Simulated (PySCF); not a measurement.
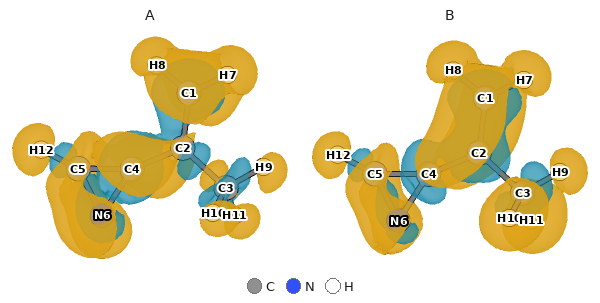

C5H6N, charge +1, SMILES `C=C(C)c1[cH+]n1`. The two Fukui functions at ±0.015 e/Å³ (yellow positive, teal negative).

Level of theory: TPSS/def2-SVPD (PySCF), at a geometry from GFN2-xTB. No frequency check shows the geometry to be a minimum.

The calculation's input:

```python
import numpy as np
from pyscf import gto, scf, dft
from pyscf.scf import atom_ks, atom_hf
from scipy.linalg import block_diag

def solve(mol, dm0=None, hcore=None):
    mf = (dft.UKS if mol.spin else dft.RKS)(mol, xc='tpss')
    mf.grids.level = 3
    mf = mf.density_fit(auxbasis='def2-universal-jkfit')
    mf.conv_tol, mf.max_cycle = 1e-8, 80
    if hcore is not None:
        mf.get_hcore = lambda *args: hcore
    mf.kernel(dm0)
    if not mf.converged:
        mf = mf.newton().run(mf.mo_coeff, mf.mo_occ, max_cycle=30)
    assert mf.converged, 'SCF not converged'
    return mf

mol = gto.M(atom='''
C      1.32078     1.37214     0.00011
C      0.76559     0.13011     0.00011
C      1.53941    -1.14597    -0.00002
C     -0.62714     0.03623     0.00021
C     -1.94269     0.46788    -0.00036
N     -1.70411    -0.81481     0.00044
H      2.39381     1.49294     0.00049
H      0.72816     2.27414    -0.00034
H      2.60653    -0.94910    -0.00079
H      1.29001    -1.74236     0.87545
H      1.28885    -1.74237    -0.87710
H     -2.71432     1.20807    -0.00106
''', basis='def2-svpd', charge=1, spin=0, verbose=4)
mf = solve(mol)
out = dict(e0=mf.e_tot, dm0=mf.make_rdm1(), c=mf.mo_coeff, occ=mf.mo_occ, eps=mf.mo_energy)
for name, dq, spin in [('cation', 1, 1), ('anion', -1, 1)]:
    ion = mol.copy().set(charge=mol.charge + dq, spin=spin).build()
    mi = solve(ion)
    if spin and dq > 0 and mol.nao < 130:
        c, _, stable, _ = mi.stability(return_status=True)
        if not stable:
            mi = solve(ion, mi.make_rdm1(c, mi.mo_occ))
    print(name, 'vertical energy change / eV', (mi.e_tot - mf.e_tot) * 27.211386)
    out.update({'e_' + name: mi.e_tot, 'dm_' + name: mi.make_rdm1(), 's2_' + name: mi.spin_square()[0], 'eps_' + name: mi.mo_energy, 'occ_' + name: mi.mo_occ})
# spherically averaged free atoms, for the promolecule
atm = atom_ks.get_atm_nrks(mol, xc='tpss')
pro = block_diag(*[(atm[a[0]][2] * atm[a[0]][3]) @ atm[a[0]][2].T for a in mol._atom])
np.savez('result.npz', pro=pro, **out)
```

Launched as:

```sh
OMP_NUM_THREADS=1 python input.py
```

The run took 6.6 min on 1 thread of Arm Neoverse V1 (shared host), peak memory 0.84 GiB.

Partitions, critical points and surface values were worked out afterwards from this run's density.

Q: Which panel is f⁻ (electron removed) and which f⁺ (electron added)?

A: A is f⁺, B is f⁻. f⁻ (Hirshfeld-condensed) is largest on C1 (0.17), C2 (0.14) and N6 (0.10); the vertical ionisation energy is 15.70 eV (the stability of the dication's solution wasn't checked). f⁺ (Hirshfeld-condensed) is largest on C1 (0.20), N6 (0.16) and C4 (0.16); the vertical electron affinity is 6.28 eV (the stability of the neutral species's solution wasn't checked).

Q: What chemical potential and hardness follow from the two energies?

A: μ = −(I + A)/2 = −10.99 eV and η = I − A = 9.42 eV.
